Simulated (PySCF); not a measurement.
## Run report: SiH$_{2}$OF$_{2}$, geometry relaxation

The run: geometry relaxation of SiH$_{2}$OF$_{2}$. Method and program: RKS PBE0-D4/def2-TZVP, density fitting (PySCF 2.14.0).

The geometry is a transition state displaced along its imaginary mode. The reaction was set up to form O2–H3 and to break Si1–O2 and Si1–H3 (atoms counted from 1 in the order of the input); sticks are drawn by distance alone.

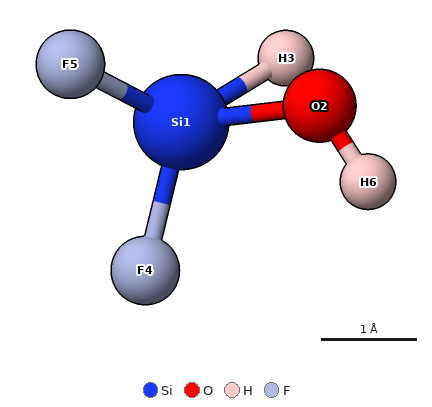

Fig. 1: The structure as given in the input (ball-and-stick view, seen on its broad side; atoms are numbered from 1 in the order of the input).

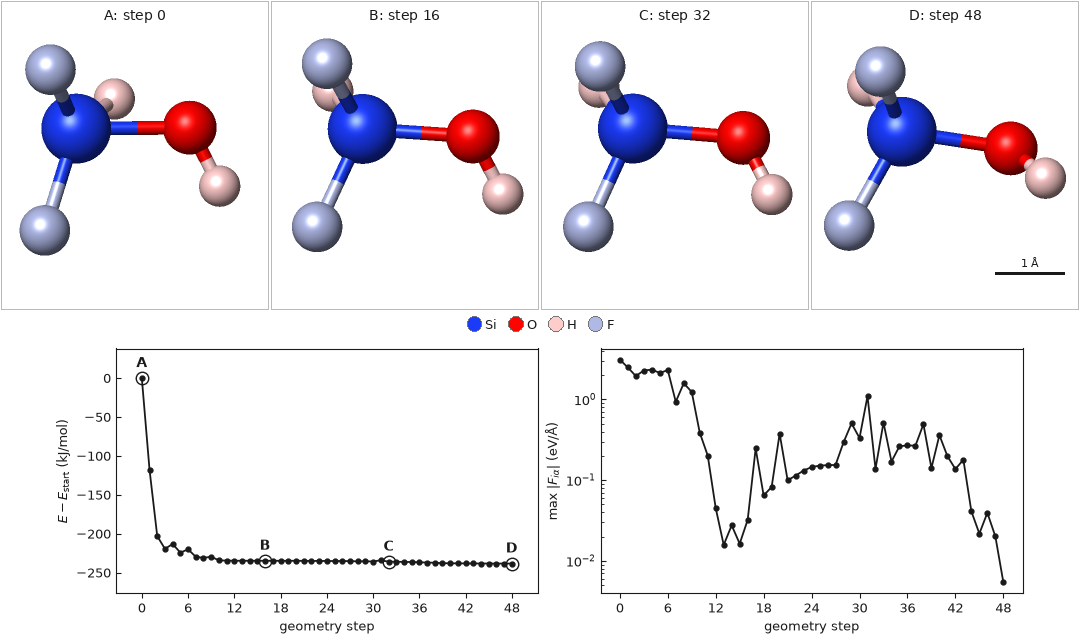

Fig. 2: Frames of the relaxation (ball-and-stick view, seen at a tilt) above the curves, on which the letters mark them (the first geometry is step 0 here and step 1 in the log).

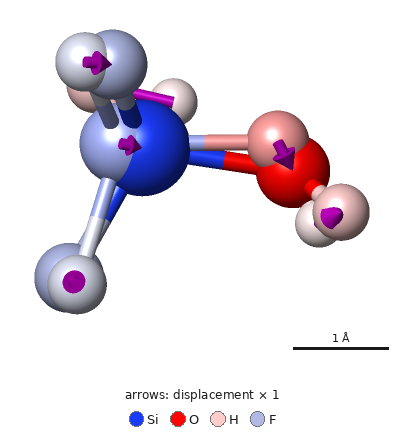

Fig. 3: Start (faint) and end (solid) with the displacements as pink arrows, at true length (ball-and-stick view, seen at a tilt). The two geometries are laid on each other by the best rigid fit. The largest move after the best rigid fit is that of H3, 0.85 Å. Largest moves by element: H 0.85 Å, O 0.36 Å, F 0.33 Å, Si 0.25 Å. Among the contacts that change: Si1–O2 1.664 → 1.614 Å, Si1–F5 1.632 → 1.584 Å, Si1–F4 1.608 → 1.584 Å, Si1–H3 1.481 → 1.462 Å. Among the angles that change: O2–Si1–H3 62.2° → 108.5°, H3–Si1–F5 130.7° → 110.1°, H3–Si1–F4 127.2° → 110.2°. Over 48 geometry steps the energy falls by 238.2 kJ/mol. Largest force component: 3.1 eV/Å at the start, 0.0055 eV/Å at the end. (Atoms are counted from 1 in the order of the input.)

The input that produced these results follows, with the program's output.

### Input file
```python
import json, numpy as np
from pyscf import gto, scf, dft, mp, cc
EV, BOHR = 27.211386245988, 0.529177210903
mol = gto.M(atom="""
Si -0.296205 0.303017 -0.428734
O 0.930902 -0.390886 0.455087
H 0.698078 -0.519751 -1.155749
F -1.702634 -0.183931 0.180324
F -0.316171 1.899725 -0.093510
H 0.686130 -1.108074 1.042582
""", basis="def2-tzvp", charge=0, spin=0, max_memory=8670, verbose=0)
def mean_field(mol, dm=None):
    mf = dft.RKS(mol, xc="pbe0").density_fit()
    mf.conv_tol = 1e-9; mf.grids.level = 4
    mf.kernel(dm0=dm)
    if not mf.converged: mf = mf.newton().run(mf.mo_coeff, mf.mo_occ)
    assert mf.converged
    return mf
def d4(mol):
    from pyscf.dispersion.dftd4 import DFTD4Dispersion
    real = gto.M(atom=[(mol.atom_pure_symbol(i), mol.atom_coord(i)) for i in range(6)], unit='B', charge=mol.charge, spin=None, basis='def2-svp', verbose=0)
    r = DFTD4Dispersion(real, xc="pbe0", atm=True).get_dispersion(grad=True); return r["energy"], r["gradient"]
def energy_and_gradient(mol, dm=None):
    mf = mean_field(mol, dm); e, g = d4(mol)
    return mf, (mf.e_tot + e) * EV, (mf.nuc_grad_method().kernel()[:6] + g) * EV / BOHR
out = {}
# rational-function steps on a BFGS-updated Hessian; the first Hessian (eV/A^2) comes from GFN2-xTB
H = np.load("h0.npy"); x = mol.atom_coords(unit="A").ravel(); dm = old = None; trust = 0.2; steps = []
for it in range(90):
    mol.set_geom_(x.reshape(-1, 3), unit="A"); mf, e, g = energy_and_gradient(mol, dm); g = g.ravel(); dm = mf.make_rdm1()
    print(f"relax step {it + 1}: E = {e:.6f} eV, largest force component {abs(g).max():.4f} eV/A", flush=True); steps.append([e, x.reshape(-1, 3).tolist(), (-g).reshape(-1, 3).tolist()])
    if abs(g).max() < 0.008: out['converged'] = True; break
    if old is not None:
        s, z = x - old[0], g - old[1]
        if s @ z > 1e-8: H = H + np.outer(z, z) / (s @ z) - np.outer(H @ s, H @ s) / (s @ H @ s)
        trust = max(0.03, trust / 2) if e > old[2] + 1e-4 else min(0.35, trust * 1.3)
    w, V = np.linalg.eigh(H); w = np.maximum(abs(w), 0.08); f = V.T @ g; M = np.diag(np.append(w, 0.0)); M[-1, :-1] = M[:-1, -1] = f
    dx = V @ (-f / (w - np.linalg.eigvalsh(M)[0])); big = np.linalg.norm(dx.reshape(-1, 3), axis=1).max(); dx *= min(1, trust / big)
    old = (x, g, e); x = x + dx
out.update(energy=e, forces=steps[-1][2], positions=steps[-1][1], steps=steps)
out['s2'] = mf.spin_square()[0]; out['nelec'] = mol.nelec
print(f"Total energy {out['energy']:.6f} eV, <S^2> {out['s2']:.4f}")
json.dump(out, open("out.json", "w"), default=float)
```

Command:
```bash
OMP_NUM_THREADS=4 python run.py
```

### Log
```
relax step 1: E = -15386.706188 eV, largest force component 3.1105 eV/A
relax step 2: E = -15387.926024 eV, largest force component 2.4869 eV/A
relax step 3: E = -15388.809572 eV, largest force component 1.9476 eV/A
relax step 4: E = -15388.979371 eV, largest force component 2.2794 eV/A
relax step 5: E = -15388.914739 eV, largest force component 2.3417 eV/A
relax step 6: E = -15389.029886 eV, largest force component 2.1261 eV/A
relax step 7: E = -15388.985237 eV, largest force component 2.3060 eV/A
relax step 8: E = -15389.085049 eV, largest force component 0.9340 eV/A
relax step 9: E = -15389.099840 eV, largest force component 1.5851 eV/A
relax step 10: E = -15389.083826 eV, largest force component 1.2365 eV/A
relax step 11: E = -15389.132984 eV, largest force component 0.3873 eV/A
relax step 12: E = -15389.135479 eV, largest force component 0.2015 eV/A
relax step 13: E = -15389.137779 eV, largest force component 0.0450 eV/A
relax step 14: E = -15389.137888 eV, largest force component 0.0157 eV/A
relax step 15: E = -15389.137936 eV, largest force component 0.0275 eV/A
relax step 16: E = -15389.138038 eV, largest force component 0.0163 eV/A
relax step 17: E = -15389.138309 eV, largest force component 0.0321 eV/A
relax step 18: E = -15389.138125 eV, largest force component 0.2465 eV/A
relax step 19: E = -15389.138609 eV, largest force component 0.0645 eV/A
relax step 20: E = -15389.138777 eV, largest force component 0.0822 eV/A
relax step 21: E = -15389.138058 eV, largest force component 0.3764 eV/A
relax step 22: E = -15389.139397 eV, largest force component 0.0997 eV/A
relax step 23: E = -15389.139869 eV, largest force component 0.1135 eV/A
relax step 24: E = -15389.140372 eV, largest force component 0.1314 eV/A
relax step 25: E = -15389.140895 eV, largest force component 0.1449 eV/A
relax step 26: E = -15389.141438 eV, largest force component 0.1512 eV/A
relax step 27: E = -15389.141997 eV, largest force component 0.1532 eV/A
relax step 28: E = -15389.142566 eV, largest force component 0.1541 eV/A
relax step 29: E = -15389.146290 eV, largest force component 0.2936 eV/A
relax step 30: E = -15389.144205 eV, largest force component 0.5043 eV/A
relax step 31: E = -15389.148594 eV, largest force component 0.3324 eV/A
relax step 32: E = -15389.130805 eV, largest force component 1.0968 eV/A
relax step 33: E = -15389.150589 eV, largest force component 0.1378 eV/A
relax step 34: E = -15389.150092 eV, largest force component 0.5166 eV/A
relax step 35: E = -15389.153624 eV, largest force component 0.1697 eV/A
relax step 36: E = -15389.154523 eV, largest force component 0.2629 eV/A
relax step 37: E = -15389.158152 eV, largest force component 0.2689 eV/A
relax step 38: E = -15389.161576 eV, largest force component 0.2674 eV/A
relax step 39: E = -15389.164284 eV, largest force component 0.4929 eV/A
relax step 40: E = -15389.170127 eV, largest force component 0.1410 eV/A
relax step 41: E = -15389.172144 eV, largest force component 0.3604 eV/A
relax step 42: E = -15389.172184 eV, largest force component 0.1983 eV/A
relax step 43: E = -15389.173653 eV, largest force component 0.1372 eV/A
relax step 44: E = -15389.174277 eV, largest force component 0.1787 eV/A
relax step 45: E = -15389.174670 eV, largest force component 0.0410 eV/A
relax step 46: E = -15389.174978 eV, largest force component 0.0218 eV/A
relax step 47: E = -15389.175178 eV, largest force component 0.0393 eV/A
relax step 48: E = -15389.175201 eV, largest force component 0.0201 eV/A
relax step 49: E = -15389.175223 eV, largest force component 0.0055 eV/A
Total energy -15389.175223 eV, <S^2> 0.0000
```

### Trajectory as extended XYZ (Å, eV, eV/Å), 17 of the 49 frames kept, from step=1 to step=49
```
6
Properties=species:S:1:pos:R:3:forces:R:3 step=1 energy=-15386.70619
Si   -0.2962    0.3030   -0.4287    0.5291   0.8557   2.0351
O     0.9309   -0.3909    0.4551   -0.0832   0.1520   2.2875
H     0.6981   -0.5198   -1.1557   -1.1759   0.4826  -3.1105
F    -1.7026   -0.1839    0.1803    0.5692   0.0337  -0.8012
F    -0.3162    1.8997   -0.0935    0.0309  -1.4928  -0.8940
H     0.6861   -1.1081    1.0426    0.1295  -0.0326   0.4812
6
Properties=species:S:1:pos:R:3:forces:R:3 step=4 energy=-15388.97937
Si   -0.1119    0.2028   -0.3120    0.2358  -0.2124   2.2794
O     0.8804   -0.2613    0.9606   -0.7737   2.1865  -2.0630
H     0.3296   -0.3670   -1.5103    0.5247  -0.4796  -1.3687
F    -1.6074   -0.2879   -0.0886    0.2095   0.0359   0.1604
F    -0.1607    1.7733   -0.4360    0.2001  -0.0792   0.1779
H     0.6691   -1.0606    1.3864   -0.3966  -1.4523   0.8143
6
Properties=species:S:1:pos:R:3:forces:R:3 step=7 energy=-15388.98524
Si   -0.0989    0.1849   -0.3054   -2.3060   0.7296  -0.2817
O     0.8869   -0.2933    0.8435    0.4961   0.4279   0.3395
H     0.2948   -0.4534   -1.5483    0.0229   0.2279  -0.4465
F    -1.6811   -0.2018   -0.0768    1.7732   0.2530  -0.0211
F    -0.0843    1.7852   -0.3077    0.1595  -0.8628  -0.2448
H     0.6791   -1.0242    1.3962   -0.1464  -0.7761   0.6544
6
Properties=species:S:1:pos:R:3:forces:R:3 step=10 energy=-15389.08383
Si   -0.1384    0.1705   -0.2980    0.7615   0.6474  -1.2365
O     0.8686   -0.2732    0.8658    0.3325  -0.4969   0.6401
H     0.1631   -0.3933   -1.6633   -0.1045   0.1869   0.6946
F    -1.5975   -0.2423    0.0841   -0.7497  -0.0230   0.1663
F    -0.0058    1.7596   -0.4466   -0.2224  -0.7771   0.1891
H     0.7166   -1.0143    1.4689   -0.0154   0.4647  -0.4540
6
Properties=species:S:1:pos:R:3:forces:R:3 step=13 energy=-15389.13778
Si   -0.1148    0.1843   -0.3037   -0.0163  -0.0375   0.0225
O     0.8833   -0.2714    0.8823    0.0139   0.0129  -0.0106
H     0.2565   -0.3446   -1.6187   -0.0011  -0.0139  -0.0214
F    -1.5985   -0.2692    0.0245    0.0284   0.0082  -0.0046
F    -0.0802    1.7584   -0.3741   -0.0085   0.0450   0.0029
H     0.6751   -1.0305    1.4262   -0.0163  -0.0142   0.0123
6
Properties=species:S:1:pos:R:3:forces:R:3 step=16 energy=-15389.13804
Si   -0.1127    0.1891   -0.2953    0.0069   0.0028  -0.0014
O     0.8930   -0.2610    0.8869   -0.0007   0.0038  -0.0120
H     0.2573   -0.3397   -1.6115   -0.0005  -0.0009  -0.0090
F    -1.5911   -0.2757    0.0386    0.0095   0.0070   0.0036
F    -0.0905    1.7647   -0.3674   -0.0094  -0.0041   0.0032
H     0.6753   -1.0099    1.4416   -0.0058  -0.0080   0.0163
6
Properties=species:S:1:pos:R:3:forces:R:3 step=19 energy=-15389.13861
Si   -0.1119    0.1945   -0.2866   -0.0160  -0.0645   0.0427
O     0.9128   -0.2490    0.8831   -0.0349  -0.0454   0.0100
H     0.2643   -0.3145   -1.6078    0.0002  -0.0049  -0.0212
F    -1.5773   -0.3091    0.0570    0.0639   0.0371  -0.0117
F    -0.1265    1.7699   -0.3497   -0.0233   0.0276   0.0061
H     0.6789   -0.9632    1.4778    0.0094   0.0498  -0.0264
6
Properties=species:S:1:pos:R:3:forces:R:3 step=22 energy=-15389.13940
Si   -0.1090    0.1920   -0.2923   -0.0307  -0.0974   0.0693
O     0.9216   -0.2641    0.8668   -0.0295  -0.0880   0.0510
H     0.2718   -0.2953   -1.6196    0.0005  -0.0032  -0.0290
F    -1.5675   -0.3301    0.0537    0.0528   0.0338  -0.0260
F    -0.1448    1.7674   -0.3358   -0.0168   0.0545   0.0033
H     0.6695   -0.9504    1.4884    0.0230   0.0997  -0.0698
6
Properties=species:S:1:pos:R:3:forces:R:3 step=25 energy=-15389.14090
Si   -0.1059    0.1876   -0.3026   -0.0506  -0.0950   0.0668
O     0.9389   -0.2809    0.8386   -0.0424  -0.1297   0.0914
H     0.2881   -0.2558   -1.6418   -0.0033   0.0032  -0.0161
F    -1.5507   -0.3776    0.0367    0.0718   0.0421  -0.0372
F    -0.1862    1.7629   -0.3085   -0.0149   0.0339   0.0063
H     0.6732   -0.9333    1.4921    0.0398   0.1449  -0.1140
6
Properties=species:S:1:pos:R:3:forces:R:3 step=28 energy=-15389.14257
Si   -0.0954    0.1907   -0.3156   -0.0520  -0.0798   0.0610
O     0.9577   -0.2934    0.8111   -0.0435  -0.1373   0.0989
H     0.3121   -0.2098   -1.6646   -0.0063   0.0086  -0.0044
F    -1.5298   -0.4088    0.0092    0.0703   0.0421  -0.0405
F    -0.2109    1.7644   -0.2817   -0.0107   0.0132   0.0062
H     0.6837   -0.9228    1.4838    0.0438   0.1541  -0.1241
6
Properties=species:S:1:pos:R:3:forces:R:3 step=31 energy=-15389.14859
Si   -0.1224    0.1638   -0.3123   -0.0732   0.3252  -0.0800
O     0.9635   -0.3619    0.7584    0.0578  -0.0252  -0.0458
H     0.3249   -0.0890   -1.6874   -0.0241   0.0198   0.0708
F    -1.5231   -0.5355   -0.0565    0.0408   0.0169   0.0001
F    -0.3453    1.7289   -0.1436    0.0308  -0.3324  -0.0215
H     0.6975   -0.9151    1.4913   -0.0331  -0.0032   0.0780
6
Properties=species:S:1:pos:R:3:forces:R:3 step=34 energy=-15389.15009
Si   -0.1774    0.1104   -0.3129   -0.1179   0.5083   0.0623
O     0.9349   -0.4269    0.7249   -0.0703  -0.2273   0.2493
H     0.2820   -0.0969   -1.6856   -0.0174   0.0243  -0.0386
F    -1.5642   -0.6214   -0.0727    0.0651   0.0120   0.0015
F    -0.4448    1.6688   -0.0935    0.0779  -0.5166  -0.0675
H     0.6777   -0.9250    1.5080    0.0625   0.1983  -0.2070
6
Properties=species:S:1:pos:R:3:forces:R:3 step=37 energy=-15389.15815
Si   -0.1929    0.0591   -0.3402    0.0500   0.0320  -0.0852
O     0.9193   -0.5286    0.6754   -0.1225  -0.1563   0.2226
H     0.2484   -0.1086   -1.7326   -0.0266   0.0070   0.1302
F    -1.5755   -0.6789   -0.0994   -0.0108   0.0195  -0.0188
F    -0.4525    1.6004   -0.0838    0.0064  -0.0966   0.0188
H     0.6409   -0.9610    1.4915    0.1032   0.1925  -0.2689
6
Properties=species:S:1:pos:R:3:forces:R:3 step=40 energy=-15389.17013
Si   -0.2270   -0.0430   -0.3536   -0.1119   0.1275  -0.0099
O     0.9401   -0.6161    0.6025   -0.0275  -0.0442  -0.0219
H     0.2380   -0.0943   -1.7418   -0.0342  -0.0060   0.0333
F    -1.5696   -0.8716   -0.1715    0.1304   0.0440  -0.0246
F    -0.6007    1.4538    0.0192    0.0373  -0.1410  -0.0237
H     0.7446   -0.8921    1.4984    0.0075   0.0191   0.0433
6
Properties=species:S:1:pos:R:3:forces:R:3 step=43 energy=-15389.17365
Si   -0.2210   -0.0709   -0.3793   -0.1372   0.0282  -0.0159
O     0.9369   -0.6874    0.5583    0.0450  -0.0104   0.0140
H     0.2448   -0.0708   -1.7672    0.0013   0.0235   0.0291
F    -1.5548   -0.9207   -0.2493    0.0478   0.0646  -0.0129
F    -0.6066    1.4022    0.0664    0.0287  -0.1080  -0.0398
H     0.7642   -0.8777    1.4812    0.0145   0.0055   0.0239
6
Properties=species:S:1:pos:R:3:forces:R:3 step=46 energy=-15389.17498
Si   -0.2272   -0.0616   -0.3876   -0.0089  -0.0048  -0.0142
O     0.9372   -0.6794    0.5432    0.0089  -0.0094   0.0218
H     0.2454   -0.0375   -1.7719    0.0013   0.0075   0.0067
F    -1.5558   -0.9172   -0.2773   -0.0093   0.0052  -0.0001
F    -0.6225    1.3999    0.0776    0.0000  -0.0033  -0.0028
H     0.7898   -0.8293    1.4784    0.0072   0.0084  -0.0119
6
Properties=species:S:1:pos:R:3:forces:R:3 step=49 energy=-15389.17522
Si   -0.2417   -0.0425   -0.3924    0.0055  -0.0045   0.0040
O     0.9241   -0.6639    0.5351   -0.0042   0.0013  -0.0032
H     0.2381    0.0043   -1.7731    0.0004  -0.0005  -0.0046
F    -1.5667   -0.9060   -0.3029   -0.0001   0.0007   0.0012
F    -0.6482    1.4093    0.0930   -0.0028   0.0051   0.0018
H     0.7932   -0.7807    1.4771   -0.0003   0.0008   0.0009
```

### Key numbers

```json
{"quantity": "outcome", "value": "converged"}
{"quantity": "total energy", "value": "−15389.1752 eV"}
{"quantity": "largest force (length of the vector) at the end", "value": "0.008 eV/Å"}
{"quantity": "hardware", "value": "4 threads of Arm Neoverse V1, 23 GiB of memory available, shared host"}
{"quantity": "wall time", "value": "4.6 min (CPU time 16 min)"}
{"quantity": "peak memory", "value": "1.4 GiB"}
```
